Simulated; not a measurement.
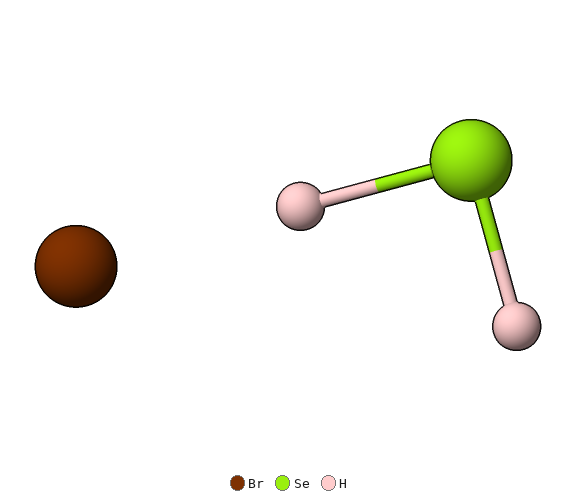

The picture shows a molecular structure as a ball-and-stick model. Every bond is drawn as one stick, whatever its order.

The species has charge −1 and is a spin singlet. The computed structure is the end point of a PBE0-D4/def2-TZVPD optimisation.

Which formula does it have?

BrH₂Se⁻, 4 atoms: 1 bromine, 2 hydrogen and 1 selenium. Judged by distances it falls into 2 fragments: Br, H2Se.

How many bonds of each kind are drawn?

2 Se–H.

What is its SMILES?

[Br-].[SeH2]

The PBE0-D4/def2-TZVPD relaxation behind this (4 atoms in its input) needed 19 s on 2 threads of Arm Neoverse V1. The host was shared with other jobs. The program was a development build.
